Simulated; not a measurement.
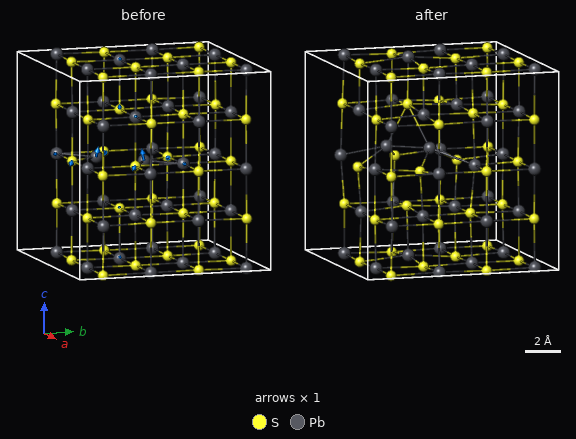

The structure of a defect cell of composition S$_{32}$Pb$_{33}$ before (left) and after (right) a relaxation, at one scale. The blue arrows give the displacements, at their true length.

A ball-and-stick model of the cell of the calculation (origin shifted), seen slightly off an axis.

Computed with DFT, PBEsol, PAW, plane waves. Set-up: plane-wave cutoff 420 eV; k-point mesh 1 × 1 × 1; mesh shifted by (0.25, 0.25, 0.25); no spin polarisation; atoms relaxed in a fixed cell; force threshold 0.03 eV/Å; at most 80 steps.

Question: What changed between the two?

Answer: Over 10 geometry steps the energy falls by 9.721 eV per cell of the calculation. The largest force component goes from 8 to 0.023 eV/Å. The atom that moves furthest is a Pb atom (0.76 Å roughly along +c). Largest moves by element: Pb 0.76 Å, S 0.44 Å. The lattice vectors keep their values. Some distances before and after: Pb–S 2.129 → 2.674 Å, Pb–Pb 2.583 → 3.098 Å, Pb–S 2.166 → 2.667 Å, Pb–S 2.197 → 2.677 Å. Among the angles between lasting bonds that change: S–Pb–S 154.2° → 128.4°, S–Pb–S 151.7° → 128.5°, S–Pb–Pb 90.5° → 72.7°. The run took 25 s on 1 × NVIDIA H100 80GB HBM3 with 4 threads of AMD EPYC 7R13 Processor, peak memory 1.6 GiB.
